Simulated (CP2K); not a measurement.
**CH8N2Si2 (SMILES [SiH3]/N=C\N[SiH3]): GFN1-xTB**

Aim: the vertical singlet–triplet gap of CH8N2Si2 at GFN1-xTB, from 2 runs. 

The calculation is run with CP2K 2026.2.

2 further runs of the same task are left out: 2 that didn't finish.

## 1. The molecule

CH8N2Si2: 13 atoms, total charge 0, spin state singlet. As SMILES, `[SiH3]/N=C\N[SiH3]`. Geometry: a rough force-field guess. This is one conformer, not always the lowest.

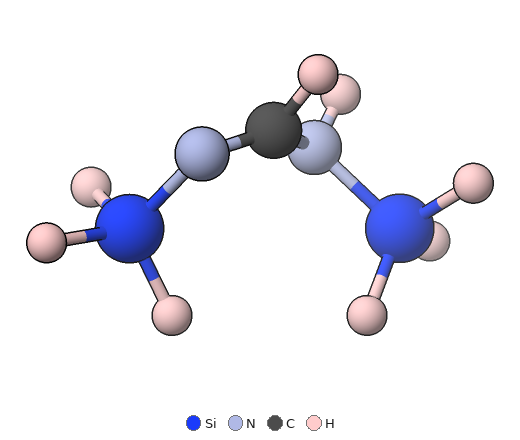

The structure, seen from a chosen angle (silicon blue, nitrogen light blue, carbon dark grey, hydrogen pink).

## 2. A single-point energy at GFN1-xTB

The input, job.inp:

```
&GLOBAL
    PROJECT job
    RUN_TYPE ENERGY
    PRINT_LEVEL MEDIUM
&END GLOBAL

&FORCE_EVAL
    METHOD QS
    &DFT
        CHARGE 0
        MULTIPLICITY 1
        &QS
            METHOD XTB
            EPS_DEFAULT 1.0E-10
            &XTB
                GFN_TYPE 1
                CHECK_ATOMIC_CHARGES F
            &END XTB
        &END QS
        &POISSON
            PERIODIC NONE
            POISSON_SOLVER ANALYTIC
        &END POISSON
        &SCF
            SCF_GUESS ATOMIC
            EPS_SCF 1.0E-07
            MAX_SCF 50
            &OT ON
                MINIMIZER DIIS
                PRECONDITIONER FULL_ALL
            &END OT
            &OUTER_SCF
                EPS_SCF 1.0E-07
                MAX_SCF 5
            &END OUTER_SCF
        &END SCF
        &PRINT
            &MOMENTS
                PERIODIC F
                REFERENCE COM
                MAX_MOMENT 1
            &END MOMENTS
            &MO_CUBES
                NLUMO 3
                NHOMO -1
                WRITE_CUBE F
            &END MO_CUBES
            &HIRSHFELD OFF
            &END HIRSHFELD
        &END PRINT
    &END DFT
    &SUBSYS
        &CELL
            ABC [angstrom] 21.3 20.2 19.3
            PERIODIC NONE
        &END CELL
        &COORD
            Si    -1.916600     1.060600    -0.180900
            N     -0.804200     1.013900     1.085100
            C      0.363900     0.606300     0.852200
            N      1.106800     0.164500    -0.268000
            Si     1.206600    -1.547100    -0.335400
            H     -3.238100     1.643200     0.358900
            H     -1.445900     2.028000    -1.243300
            H     -2.154500    -0.233500    -0.756400
            H      1.097400     0.670100     1.769400
            H      1.991400     0.494800    -0.271700
            H     -0.133800    -2.189300    -0.314000
            H      2.025800    -1.923900     0.879600
            H      1.921700    -1.822200    -1.560800
        &END COORD
        &TOPOLOGY
            &CENTER_COORDINATES
            &END CENTER_COORDINATES
        &END TOPOLOGY
    &END SUBSYS
&END FORCE_EVAL
```

Run with:

```
OMP_NUM_THREADS=1 cp2k.psmp -i job.inp > job.out 2>&1
```

What it wrote, shortened:

```text
CP2K| version string:                                       CP2K version 2026.2
[...]
 GLOBAL| Method name                                                        CP2K
[...]
 GLOBAL| Run type                                                         ENERGY
[...]
                             - Atoms:                                         13
[...]
                             - Spherical basis functions:                     46
[...]
 Number of electrons:                                                         30
[...]
     1 OT DIIS     0.15E+00    0.0     0.10037711       -16.3701092800 -1.64E+01
[...]
    16 OT DIIS     0.15E+00    0.0     0.00000010       -16.5407042766 -1.06E-12
  *** SCF run converged in    16 steps ***
[...]
 TB_DIPOLE| Moment [Debye]          2.53918146      -1.08339429      -0.36564672
 TB_DIPOLE| Derivative [a.u.]       0.00000000       0.00000000       0.00000000
[...]
 ENERGY| Total FORCE_EVAL ( QS ) energy [hartree]            -16.540704276642682
[...]
```

Run time: 1.4 s. Hardware: 1 thread of AMD EPYC 7R43 (Zen 3), shared host; peak memory 0.19 GiB.

## 3. The triplet

The input, molecule.inp:

```
&global
   project_name molecule
   run_type ENERGY
   print_level MEDIUM
&end

&force_eval
   method QS
   &dft
      charge 0
      multiplicity 3
      uks T
      &qs
         method XTB
         eps_default 1.0E-10
         &xtb
            gfn_type 1
            check_atomic_charges F
         &end
      &end
      ! isolated system
      &poisson
         periodic NONE
         poisson_solver ANALYTIC
      &end
      ! SCF settings
      &scf
         scf_guess ATOMIC
         eps_scf 1.0E-07
         max_scf 50
         &ot ON
            minimizer DIIS
            preconditioner FULL_ALL
         &end
         &outer_scf
            eps_scf 1.0E-07
            max_scf 10
         &end
      &end
      &print
         &moments
            periodic F
            reference COM
            max_moment 1
         &end
         &mo_cubes
            nlumo 5
            nhomo -1
            write_cube F
         &end
         &hirshfeld OFF
         &end
      &end
   &end
   ! structure
   &subsys
      &cell
         abc [angstrom] 21.3 20.2 19.3
         periodic NONE
      &end
      &coord
         Si    -1.916600     1.060600    -0.180900
         N     -0.804200     1.013900     1.085100
         C      0.363900     0.606300     0.852200
         N      1.106800     0.164500    -0.268000
         Si     1.206600    -1.547100    -0.335400
         H     -3.238100     1.643200     0.358900
         H     -1.445900     2.028000    -1.243300
         H     -2.154500    -0.233500    -0.756400
         H      1.097400     0.670100     1.769400
         H      1.991400     0.494800    -0.271700
         H     -0.133800    -2.189300    -0.314000
         H      2.025800    -1.923900     0.879600
         H      1.921700    -1.822200    -1.560800
      &end
      &topology
         &center_coordinates
         &end
      &end
   &end
&end
```

Run with:

```
OMP_NUM_THREADS=1 cp2k.psmp -i molecule.inp > molecule.out 2>&1
```

What it wrote, shortened:

```text
CP2K| version string:                                       CP2K version 2026.2
[...]
 GLOBAL| Method name                                                        CP2K
[...]
 GLOBAL| Run type                                                         ENERGY
[...]
                             - Atoms:                                         13
[...]
                             - Spherical basis functions:                     46
[...]
 Number of electrons:                                                         16
[...]
     1 OT DIIS     0.15E+00    0.0     0.03389944       -16.3025617786 -1.63E+01
[...]
    22 OT DIIS     0.15E+00    0.0     0.00000009       -16.4122464245 -6.05E-12
  *** SCF run converged in    22 steps ***
[...]
 TB_DIPOLE| Moment [Debye]          1.96023943      -0.52264883      -0.10135902
 TB_DIPOLE| Derivative [a.u.]       0.00000000       0.00000000       0.00000000
[...]
 ENERGY| Total FORCE_EVAL ( QS ) energy [hartree]            -16.412246424478852
[...]
```

It took 1.7 s on 1 thread of AMD EPYC 7R43 (Zen 3), shared host; peak memory 0.19 GiB.

## 4. What came out

Level: GFN1-xTB.

| quantity | value |
| --- | --- |
| singlet: total energy | -16.54070 Eh |
| singlet: dipole moment (from atomic charges alone) | 2.78 D |
| singlet: HOMO energy | -11.00 eV |
| singlet: dispersion energy | -13.50 kJ/mol |
| triplet: total energy | -16.41225 Eh |
| triplet: dipole moment (from atomic charges alone) | 2.03 D |
| triplet: HOMO energy (highest over α and β) | -7.31 eV |
| triplet: dispersion energy | -13.50 kJ/mol |
| vertical energy of the triplet above the singlet | 3.496 eV |

The method runs without spin polarisation, so open shells lack the exchange term that lowers high spin: such gaps come out too high and can have the wrong sign. At this shape the triplet lies 3.50 eV (81 kcal/mol) above the singlet. The dipole (singlet) comes from point charges on the atoms alone, without atomic dipoles, so it is partial. The dipole (triplet) comes from point charges on the atoms alone, without atomic dipoles, so it is partial.
